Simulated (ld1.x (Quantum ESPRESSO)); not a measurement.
**Lutetium: generating and testing a PAW potential**

Aim: build the potential from the settings below, then test how well it stands in for the atom: other configurations, scattering, ghost states and the plane-wave cutoff that it needs.

The numbers are computed with ld1.x (Quantum ESPRESSO) 7.5 (LDA (PZ), scalar-relativistic, spin-unpolarised reference atom).

**1. Starting point**

Typed settings, in words:

| Quantity | Value |
| --- | --- |
| element | lutetium (Lu, Z = 71) |
| type | PAW |
| frozen core | [Kr] 4d10 |
| valence charge | 25 |
| reference configuration | 4f14 5s2 5p6 5d1 6s2 6p0 |
| partial waves | 5s (bound): rcut 1.50, rcutus 1.75 bohr; 6s (bound): rcut 1.50, rcutus 1.75 bohr; 5p (bound): rcut 1.85, rcutus 2.35 bohr; 6p (bound, empty): rcut 1.85, rcutus 2.35 bohr; 5d (bound): rcut 2.40, rcutus 3.62 bohr; 5d channel at 5.25 Ry: rcut 2.40, rcutus 3.62 bohr; 4f (bound): rcut 0.85, rcutus 1.10 bohr; 4f channel at 1.25 Ry: rcut 0.85, rcutus 1.10 bohr |
| local potential | all-electron potential smoothed inside 1.75 bohr (lloc = -1) |
| core correction | Bessel-smoothed model core inside 0.55 bohr |
| augmentation charge | BG, radius 0.65 bohr |

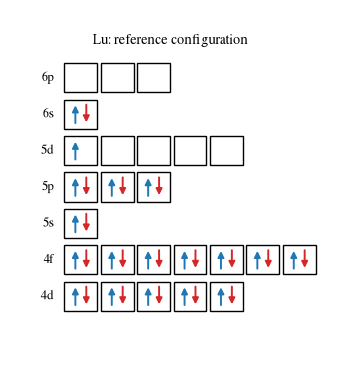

The outer shells as boxes. The arrows follow Hund's rule for the drawing; the calculation itself is spin-unpolarised.

An earlier all-electron run gives the scale for the radii.

All-electron outer shells of the reference configuration (LDA (PZ), scalar-relativistic, ld1.x):

```
shell  level (eV)  outermost node (bohr)  outermost maximum (bohr)
   4p     -357.47                   0.25                      0.47
   4d     -191.71                   0.23                      0.48
   5s      -61.19                   0.57                      1.04
   5p      -31.78                   0.61                      1.19
   4f       -9.81                      –                      0.47
   6s       -4.81                   1.41                      3.00
   5d       -1.92                   0.68                      1.84
   6p       -1.40                   1.73                      4.32
```

**2. Generating the potential**

Lu.in reads:

```
 &input
   title='Lu', zed=71., rel=1, dft='PZ', iswitch=3,
   config='[Xe] 4f14 5d1 6s2 6p0',
   nld=4, rlderiv=3.95, eminld=-6.0, emaxld=5.0, deld=0.02
 /
 &inputp
   pseudotype=3, lpaw=.true., tm=.true., lloc=-1, rcloc=1.75,
   nlcc=.true., new_core_ps=.true., rcore=0.55,
   which_augfun='BG', rmatch_augfun=0.65,
   file_pseudopw='Lu.UPF', file_wfcaegen='ae.wfc', file_wfcncgen='nc.wfc', file_beta='beta', file_chi='chi', file_wfcusgen='us.wfc'
 /
8
5S  1  0   2.00   0.00  1.50  1.75  0.0
6S  2  0   2.00   0.00  1.50  1.75  0.0
5P  2  1   6.00   0.00  1.85  2.35  0.0
6P  3  1   0.00   0.00  1.85  2.35  0.0
5D  3  2   1.00   0.00  2.40  3.62  0.0
5D  3  2   0.00   5.25  2.40  3.62  0.0
4F  4  3  14.00   0.00  0.85  1.10  0.0
4F  4  3   0.00   1.25  0.85  1.10  0.0
 &test
   configts(1)='4f14 5s2 5p6 5d1 6s2 6p0'
 /
```

Started as:

```console
ld1.x < Lu.in > Lu.out
```

Output in Lu.out (without the banner and most projector matrices):

```text
     Program LD1 v.7.5
     --------------------------- All-electron run ----------------------------

     Lu
     scalar relativistic calculation

     atomic number is 71.00
     dft =PZ   lsd =0 sic =0 latt =0  beta=0.20 tr2=1.0E-14
     Exchange-correlation= PZ
                           (   1   1   0   0   0   0   0)
     mesh =1271 r(mesh) = 100.71756 a.u. xmin = -7.00 dx = 0.01250
     1 Ry =  13.60569312 eV, c = 137.03599908

     n l     nl                  e(Ry)          e(Ha)          e(eV)
     1 0     1S 1( 2.00)     -4644.4885     -2322.2443    -63191.4853
     2 0     2S 1( 2.00)      -790.6852      -395.3426    -10757.8205
     2 1     2P 1( 6.00)      -695.8508      -347.9254     -9467.5328
     3 0     3S 1( 2.00)      -179.1452       -89.5726     -2437.3948
     3 1     3P 1( 6.00)      -150.6916       -75.3458     -2050.2635
     4 0     4S 1( 2.00)       -35.6144       -17.8072      -484.5583
     4 1     4P 1( 6.00)       -26.2734       -13.1367      -357.4673
     3 2     3D 1(10.00)      -116.4757       -58.2379     -1584.7330
     5 0     5S 1( 2.00)        -4.4972        -2.2486       -61.1876
     5 1     5P 1( 6.00)        -2.3358        -1.1679       -31.7797
     4 2     4D 1(10.00)       -14.0903        -7.0452      -191.7084
     4 3     4F 1(14.00)        -0.7208        -0.3604        -9.8068
     5 2     5D 1( 1.00)        -0.1411        -0.0705        -1.9191
     6 0     6S 1( 2.00)        -0.3534        -0.1767        -4.8077
     6 1     6P 1( 0.00)        -0.1029        -0.0514        -1.3995

     final scf error:  5.0E-15 reached in  33 iterations

     Etot =  -29109.052365 Ry,  -14554.526183 Ha, -396048.833585 eV

     Ekin =   31803.628170 Ry,   15901.814085 Ha,  432710.405079 eV
     Encl =  -71753.383831 Ry,  -35876.691915 Ha, -976254.520934 eV
     Eh   =   11423.360600 Ry,    5711.680300 Ha,  155422.738763 eV
     Exc  =    -582.657305 Ry,    -291.328653 Ha,   -7927.456492 eV

     normalization and overlap integrals

     s(1S/1S) =  1.000000  <r> =   0.0193  <r2> =    0.0005  r(max) =   0.0121
     s(2S/2S) =  1.000000  <r> =   0.0819  <r2> =    0.0079  r(max) =   0.0698
     s(2P/2P) =  1.000000  <r> =   0.0729  <r2> =    0.0065  r(max) =   0.0564
     s(3S/3S) =  1.000000  <r> =   0.2128  <r2> =    0.0518  r(max) =   0.1969
     s(3P/3P) =  1.000000  <r> =   0.2125  <r2> =    0.0523  r(max) =   0.1944
     s(4S/4S) =  1.000000  <r> =   0.4782  <r2> =    0.2583  r(max) =   0.4437
     s(4P/4P) =  1.000000  <r> =   0.5081  <r2> =    0.2939  r(max) =   0.4664
     s(3D/3D) =  1.000000  <r> =   0.1925  <r2> =    0.0435  r(max) =   0.1572
     s(5S/5S) =  1.000000  <r> =   1.1707  <r2> =    1.5449  r(max) =   1.0380
     s(5P/5P) =  1.000000  <r> =   1.3959  <r2> =    2.2236  r(max) =   1.1910
     s(4D/4D) =  1.000000  <r> =   0.5478  <r2> =    0.3485  r(max) =   0.4782
     s(4F/4F) =  1.000000  <r> =   0.7246  <r2> =    0.7014  r(max) =   0.4664
     s(5D/5D) =  1.000000  <r> =   2.8781  <r2> =   10.5858  r(max) =   1.8447
     s(6S/6S) =  1.000000  <r> =   3.6091  <r2> =   14.8717  r(max) =   3.0036
     s(6P/6P) =  1.000000  <r> =   5.2943  <r2> =   32.5320  r(max) =   4.3160

     ------------------------ End of All-electron run ------------------------

     --------------------- Generating PAW atomic setup --------------------

      Generating local potential from pseudized AE potential:
      Matching radius rcloc =   1.7500

      Local pseudo, rcloc= 1.755 Estimated cut-off energy=     8.10 Ry

      Computing core charge for nlcc:

       r > 0.56 : true rho core
      Core charge pseudized with two Bessel functions
      Integrated core pseudo-charge :  25.19
      Wfc-us  5S rcutus= 1.755  Estimated cut-off energy=    17.54 Ry
      Wfc-us  6S rcutus= 1.755  Estimated cut-off energy=    34.58 Ry
      Wfc-us  5P rcutus= 2.369  Estimated cut-off energy=    15.35 Ry
      Wfc-us  6P rcutus= 2.369  Estimated cut-off energy=    28.71 Ry
      Wfc-us  5D rcutus= 3.623  Estimated cut-off energy=     8.81 Ry
      Wfc-us  5D rcutus= 3.623  Estimated cut-off energy=     8.13 Ry
      Wfc-us  4F rcutus= 1.091  Estimated cut-off energy=   133.46 Ry
      Wfc-us  4F rcutus= 1.091  Estimated cut-off energy=   184.47 Ry

     Required augmentation: BG   radius:    0.650000
     Message from routine us2paw:
     WARNING: using Bloechl style augmentation functions is not a good idea, as analytical overlap are not implemented in pwscf: use BESSEL or GAUSS instead.
     Message from routine us2paw:
     WARNING: using Bloechl style augmentation functions is not a good idea, as analytical overlap are not implemented in pwscf: use BESSEL or GAUSS instead.
     Message from routine us2paw:
     WARNING: using Bloechl style augmentation functions is not a good idea, as analytical overlap are not implemented in pwscf: use BESSEL or GAUSS instead.
     Message from routine us2paw:
     WARNING: using Bloechl style augmentation functions is not a good idea, as analytical overlap are not implemented in pwscf: use BESSEL or GAUSS instead.
     [... 1 repeated line left out ...]
     WARNING: using Bloechl style augmentation functions is not a good idea, as analytical overlap are not implemented in pwscf: use BESSEL or GAUSS instead.
     [... 1 repeated line left out ...]
     WARNING: using Bloechl style augmentation functions is not a good idea, as analytical overlap are not implemented in pwscf: use BESSEL or GAUSS instead.
     [... 1 repeated line left out ...]
     WARNING: using Bloechl style augmentation functions is not a good idea, as analytical overlap are not implemented in pwscf: use BESSEL or GAUSS instead.
     [... 1 repeated line left out ...]
     WARNING: using Bloechl style augmentation functions is not a good idea, as analytical overlap are not implemented in pwscf: use BESSEL or GAUSS instead.
     [... 1 repeated line left out ...]
     WARNING: using Bloechl style augmentation functions is not a good idea, as analytical overlap are not implemented in pwscf: use BESSEL or GAUSS instead.
     [... 1 repeated line left out ...]
     WARNING: using Bloechl style augmentation functions is not a good idea, as analytical overlap are not implemented in pwscf: use BESSEL or GAUSS instead.
     [... 1 repeated line left out ...]
     WARNING: using Bloechl style augmentation functions is not a good idea, as analytical overlap are not implemented in pwscf: use BESSEL or GAUSS instead.
     [... 1 repeated line left out ...]
     WARNING: using Bloechl style augmentation functions is not a good idea, as analytical overlap are not implemented in pwscf: use BESSEL or GAUSS instead.
     [... 1 repeated line left out ...]
     WARNING: using Bloechl style augmentation functions is not a good idea, as analytical overlap are not implemented in pwscf: use BESSEL or GAUSS instead.
     [... 1 repeated line left out ...]
     WARNING: using Bloechl style augmentation functions is not a good idea, as analytical overlap are not implemented in pwscf: use BESSEL or GAUSS instead.
     [... 1 repeated line left out ...]
     WARNING: using Bloechl style augmentation functions is not a good idea, as analytical overlap are not implemented in pwscf: use BESSEL or GAUSS instead.
     [... 1 repeated line left out ...]
     WARNING: using Bloechl style augmentation functions is not a good idea, as analytical overlap are not implemented in pwscf: use BESSEL or GAUSS instead.
     [... 1 repeated line left out ...]
     WARNING: using Bloechl style augmentation functions is not a good idea, as analytical overlap are not implemented in pwscf: use BESSEL or GAUSS instead.
     [... 1 repeated line left out ...]
     WARNING: using Bloechl style augmentation functions is not a good idea, as analytical overlap are not implemented in pwscf: use BESSEL or GAUSS instead.
     [... 1 repeated line left out ...]
     WARNING: using Bloechl style augmentation functions is not a good idea, as analytical overlap are not implemented in pwscf: use BESSEL or GAUSS instead.
     [... 1 repeated line left out ...]
     WARNING: using Bloechl style augmentation functions is not a good idea, as analytical overlap are not implemented in pwscf: use BESSEL or GAUSS instead.
     [... 1 repeated line left out ...]
     WARNING: using Bloechl style augmentation functions is not a good idea, as analytical overlap are not implemented in pwscf: use BESSEL or GAUSS instead.
     [... 1 repeated line left out ...]
     WARNING: using Bloechl style augmentation functions is not a good idea, as analytical overlap are not implemented in pwscf: use BESSEL or GAUSS instead.
     [... 1 repeated line left out ...]
     WARNING: using Bloechl style augmentation functions is not a good idea, as analytical overlap are not implemented in pwscf: use BESSEL or GAUSS instead.
     [... 1 repeated line left out ...]
     WARNING: using Bloechl style augmentation functions is not a good idea, as analytical overlap are not implemented in pwscf: use BESSEL or GAUSS instead.
     [... 1 repeated line left out ...]
     WARNING: using Bloechl style augmentation functions is not a good idea, as analytical overlap are not implemented in pwscf: use BESSEL or GAUSS instead.
     [... 1 repeated line left out ...]
     WARNING: using Bloechl style augmentation functions is not a good idea, as analytical overlap are not implemented in pwscf: use BESSEL or GAUSS instead.
     [... 1 repeated line left out ...]
     WARNING: using Bloechl style augmentation functions is not a good idea, as analytical overlap are not implemented in pwscf: use BESSEL or GAUSS instead.
     [... 1 repeated line left out ...]
     WARNING: using Bloechl style augmentation functions is not a good idea, as analytical overlap are not implemented in pwscf: use BESSEL or GAUSS instead.
     [... 1 repeated line left out ...]
     WARNING: using Bloechl style augmentation functions is not a good idea, as analytical overlap are not implemented in pwscf: use BESSEL or GAUSS instead.
     [... 1 repeated line left out ...]
     WARNING: using Bloechl style augmentation functions is not a good idea, as analytical overlap are not implemented in pwscf: use BESSEL or GAUSS instead.
     Gaussians generated with zeta:    79.964867

     Estimated PAW energy =-1062.364380 Ryd

     The PAW screened D coefficients
     7.85736     2.97259     0.00000     0.00000     0.00000     0.00000
     0.00000     0.00000
     2.97259     1.06056     0.00000     0.00000     0.00000     0.00000
     0.00000     0.00000
     0.00000     0.00000    -0.31098     0.77531     0.00000     0.00000
     0.00000     0.00000
     0.00000     0.00000     0.77531     0.37492     0.00000     0.00000
     0.00000     0.00000
     0.00000     0.00000     0.00000     0.00000    -0.12650    -0.06790
     0.00000     0.00000
     0.00000     0.00000     0.00000     0.00000    -0.06790     0.46044
     0.00000     0.00000
     0.00000     0.00000     0.00000     0.00000     0.00000     0.00000
    -6.44748    -3.38978
     0.00000     0.00000     0.00000     0.00000     0.00000     0.00000
    -3.38978    -1.97910

     The PAW descreened D coefficients (US)
   -53.45460   -21.49496     0.00000     0.00000     0.00000     0.00000
     0.00000     0.00000
   -21.49496    -8.68543     0.00000     0.00000     0.00000     0.00000
     0.00000     0.00000
     0.00000     0.00000    26.49068   -13.62317     0.00000     0.00000
     0.00000     0.00000
     0.00000     0.00000   -13.62317   -13.42215     0.00000     0.00000
     0.00000     0.00000
     0.00000     0.00000     0.00000     0.00000    33.91182    36.46812
     0.00000     0.00000
     0.00000     0.00000     0.00000     0.00000    36.46812   -53.82948
     0.00000     0.00000
     0.00000     0.00000     0.00000     0.00000     0.00000     0.00000
    41.40270    24.29090
     0.00000     0.00000     0.00000     0.00000     0.00000     0.00000
    24.29090    14.27072

     ------------------- End of pseudopotential generation -------------------

     [... the all-electron block is printed once more ...]


     Computing logarithmic derivative in   3.92980
     Computing logarithmic derivative in   3.92980
     Computing the partial wave expansion
     R is outside the sphere for l=    0 j= 0.00
     R is outside the sphere for l=    0 j= 0.00
     R is outside the sphere for l=    1 j= 0.00
     R is outside the sphere for l=    1 j= 0.00
     R is outside the sphere for l=    2 j= 0.00
     R is outside the sphere for l=    2 j= 0.00
     R is outside the sphere for l=    3 j= 0.00
     R is outside the sphere for l=    3 j= 0.00

     ---------------------- Testing the pseudopotential ----------------------

     Lu
     scalar relativistic calculation

     atomic number is 71.00   valence charge is 25.00
     dft = SLA  PZ   NOGX NOGC   lsd =0 sic =0 latt =0  beta=0.20 tr2=1.0E-14
     mesh =1271 r(mesh) = 100.71756 xmin = -7.00 dx = 0.01250

     n l     nl             e AE (Ry)        e PS (Ry)    De AE-PS (Ry)
     4 3     4F   1(14.00)       -0.72079       -0.72109        0.00030
     1 0     5S   1( 2.00)       -4.49721       -4.49728        0.00007
     2 1     5P   1( 6.00)       -2.33576       -2.33597        0.00020
     3 2     5D   1( 1.00)       -0.14105       -0.14101       -0.00004
     2 0     6S   1( 2.00)       -0.35336       -0.35339        0.00003
     3 1     6P   1( 0.00)       -0.10286       -0.10288        0.00001

     eps = 3.6E-15  iter = 24

     Etot =  -29109.052365 Ry,  -14554.526183 Ha, -396048.833585 eV
     Etotps = -1062.364375 Ry,    -531.182187 Ha,  -14454.203671 eV

     Ekin =     986.457840 Ry,     493.228920 Ha,   13421.442648 eV
     Encl =   -1995.714400 Ry,    -997.857200 Ha,  -27153.077690 eV
     Ehrt =     529.548883 Ry,     264.774441 Ha,    7204.879593 eV
     Ecxc =    -582.656697 Ry,    -291.328349 Ha,   -7927.448221 eV
     (Ecc =    -103.302745 Ry,     -51.651373 Ha,   -1405.505450 eV)

     ---------------------- End of pseudopotential test ----------------------
```

It took 2.3 s on 1 thread, shared host. (Generation and the later configuration tests together.)

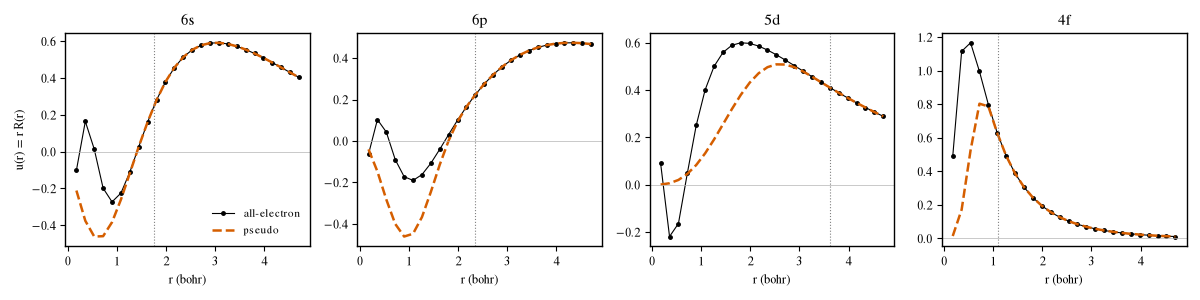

Bound waves of the atom and their pseudo partners (6s, 6p, 5d, 4f), with the matching radii dotted. The curves join 26 sampled radii, too few to resolve the innermost nodes.

(Continued in part 2 of 2.)
